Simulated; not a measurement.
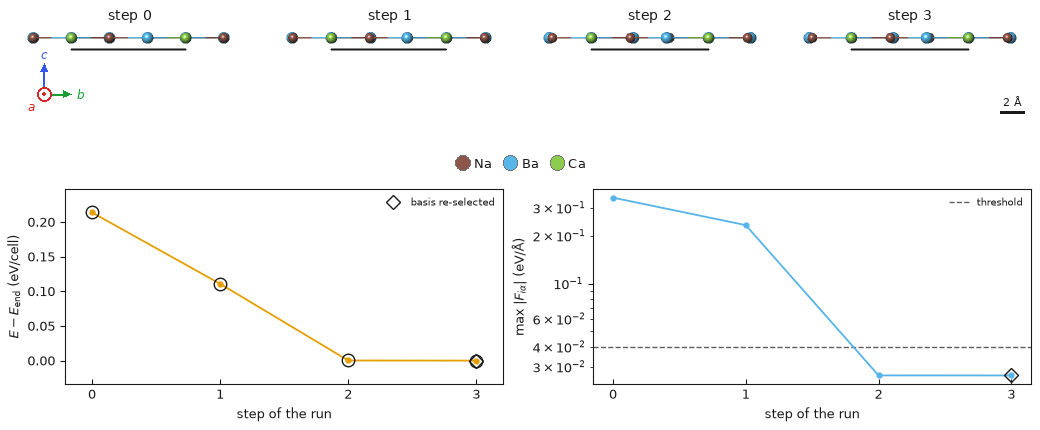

Frames of a relaxation of a free-standing layer of Ba3Na2Ca (a generated structure, set up in P-62m) (coarse preliminary run), marked on the history of the run. A ball-and-stick model of the cell of the calculation, outlined in the plane, without the vacuum, seen along the a axis.

Theory: DFT PBE, scalar-relativistic, plane waves, PAW. Set-up: plane-wave cutoff 420 eV; k-point mesh 3 × 3 × 1; occupations gaussian; smearing width 0.1 eV; no spin polarisation; cell and atoms relaxed; force threshold 0.04 eV/Å; at most 70 steps.

Question: What happens along the run?

Answer: After 2 accepted moves (3 points after the start) the energy has fallen by 0.214 eV per cell of the calculation. The largest force component goes from 0.35 to 0.026 eV/Å. The SCF was repeated once at an unchanged geometry on a basis and grid sized afresh for the cell, which shifted the energy by 0.2 meV per cell of the calculation at most. The largest moves, 0.29 Å, are those of Ba atoms. Na and Ca stay in place. In the plane the drawn cell goes a 11.343 → 11.632 Å (+2.5 %), b 11.343 → 11.632 Å (+2.5 %). Some distances before and after: Ba–Ca 3.781 → 4.164 Å, Ba–Na 3.781 → 3.742 Å. Bond angles that change, for instance: Na–Ba–Na 120.0° → 127.6°, Na–Ba–Ca 120.0° → 116.2°. The program noted that it reset the height of the cell. The run took 2.5 min on 1 thread of Arm Neoverse V2 (shared host), peak memory 1.8 GiB. From step 0 to 1: Ba atoms move most (0.09 Å), energy −0.103 eV per cell of the calculation. From step 1 to 2: Ba atoms move most (0.20 Å), energy −0.111 eV per cell of the calculation. From step 2 to 3: energy −0.2 meV per cell of the calculation.

```tsv
step	E − E(0), meV/atom	largest force component, eV/Å	note
0	0.00	0.3476	
1	-17.15	0.2334	
2	-35.60	0.0264	
3	-35.63	0.0264	same geometry, new basis
```
